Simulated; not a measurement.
Single-point calculation, with input and output: GaHF

The run: single-point calculation of GaHF, multiplicity 2. Method and program: revPBE/STO-3G, UKS.

A bond length was changed on purpose from its optimised value. The run did not end well.

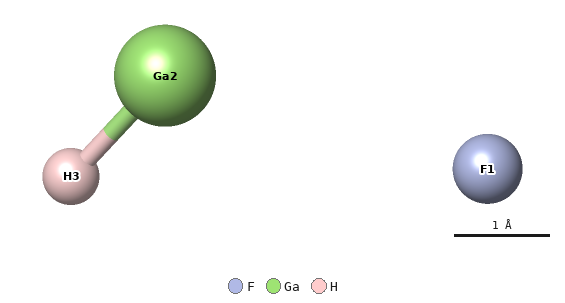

Fig. 1: The input geometry (ball-and-stick view, seen at a tilt; atoms are numbered from 1 in the order of the input). Sticks mark near contacts.

The input:
```yaml
crystal:
  periodic: [false, false, false]
  atoms:
    - symbol: F
      position_ang: [-2.796377, 0.433000, -1.503687]
    - symbol: Ga
      position_ang: [0.292400, 0.469800, 0.214100]
    - symbol: H
      position_ang: [0.948600, -0.985900, 0.417400]
basis:
  gaussian: {orbitals: STO-3G}
magnetization: {spin_polarized: true, initial_magnetization: 1}
hamiltonian: {xc: {name: revPBE}}
accuracy: high
```

Run on 1 thread of Arm Neoverse N1, 24 GiB of memory available, shared host.

Launched with:
```bash
dft run job.yaml --threads 1 --pin off --max-ram 2610MiB --events-out events.jsonl --progress --plain --runs-dir runs
```

Output:
```
Functional definition: revPBE
  name "revPBE"
  parameter kappa = 1.245
  parameter beta = 0.06672455060314922
  exchange = pbe_x(kappa = kappa, mu = beta*pi^2/3)
  correlation = pbe_c(beta = beta)
289 factors; integrals over basis functions are off by at most 2.5e-8 eV
mean field evaluation 1: about -53984.3893 eV, gradient 8.4e1 eV
mean field evaluation 2: about -54093.0129 eV, gradient 1.7e1 eV
mean field evaluation 4: about -53998.8081 eV, gradient 1.2e2 eV
mean field evaluation 8: about -54104.5759 eV, gradient 1.5e2 eV
mean field evaluation 16: about -54443.1138 eV, gradient 5.1e0 eV
mean field evaluation 32: about -54445.1260 eV, gradient 4.3e-2 eV
mean field evaluation 64: about -54445.1261 eV, gradient 2.0e0 eV
mean field evaluation 96: about -54392.4905 eV, gradient 8.4e1 eV
mean field evaluation 128: about -54445.2420 eV, gradient 7.3e-7 eV
mean field evaluation 160: about -54445.1098 eV, gradient 2.5e-1 eV
mean field evaluation 192: about -54444.7350 eV, gradient 3.8e0 eV
mean field evaluation 224: about -54445.1344 eV, gradient 2.1e0 eV
mean field evaluation 256: about -54445.1031 eV, gradient 1.1e0 eV
mean field evaluation 288: about -54444.4133 eV, gradient 4.4e0 eV
mean field evaluation 320: about -54444.9090 eV, gradient 7.9e-1 eV
mean field evaluation 352: about -54445.1534 eV, gradient 1.2e0 eV
mean field evaluation 384: about -54445.0646 eV, gradient 3.4e-1 eV
mean field evaluation 416: about -54445.1699 eV, gradient 4.1e-5 eV
mean field evaluation 448: about -54445.2782 eV, gradient 1.1e-2 eV
mean field evaluation 480: about -54445.2739 eV, gradient 1.0e-4 eV
```

Outcome:

- outcome: stopped at the time limit
- wall time: 77 s
- peak memory: 0.11 GiB

What went wrong:

The run was cut off by its time limit, so the output is incomplete.
